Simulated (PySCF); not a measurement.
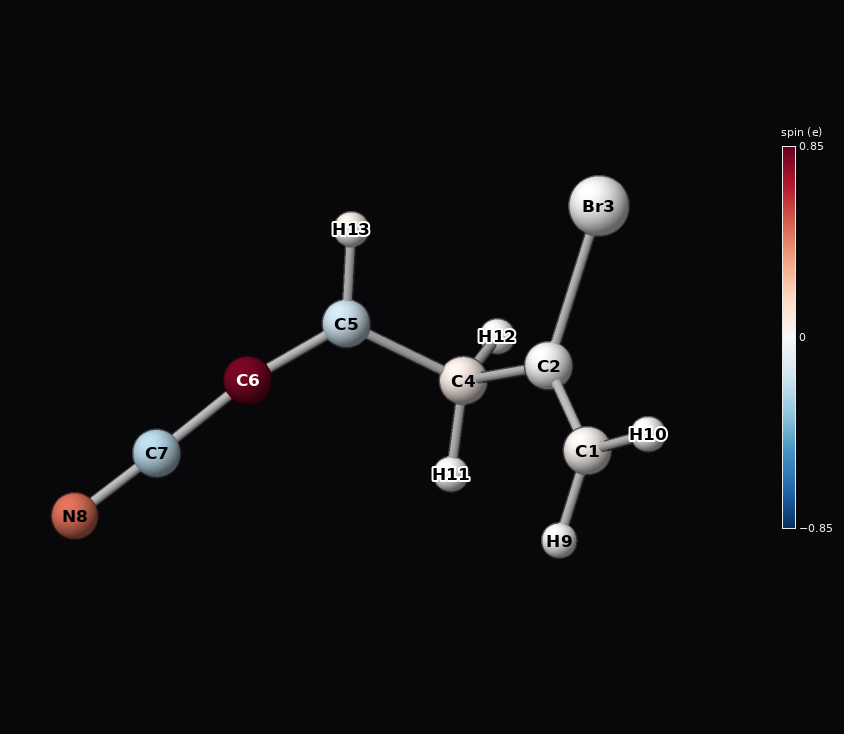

Atoms are coloured by their Mulliken spin populations. Charge 0, doublet. The computed structure is the end point of a GFN2-xTB optimisation. No frequency run is at hand to confirm it as a minimum. Level of theory: UKS B3LYP, def2-TZVP-core on Br, pcH-1 on C H N, non-relativistic (PySCF 2.14.0).

List the Mulliken spin populations.

```csv
atom,value (e)
C1,0.02
C2,−0.01
Br3,0.00
C4,0.06
C5,−0.17
C6,0.81
C7,−0.23
N8,0.47
H9,0.00
H10,0.00
H11,0.00
H12,0.00
H13,0.05
```

Mulliken values depend strongly on the basis set. The geometry is semi-empirical. Around Br such bond lengths and angles can be off by a tenth of an ångström or more and by several degrees, and values that hang on the shape move with them.

Timing: the PySCF run behind this (13 atoms in its input) needed 3.6 min of wall time on one thread of Arm Neoverse V1, with a peak memory of 1.4 GiB. The host was shared with other jobs.
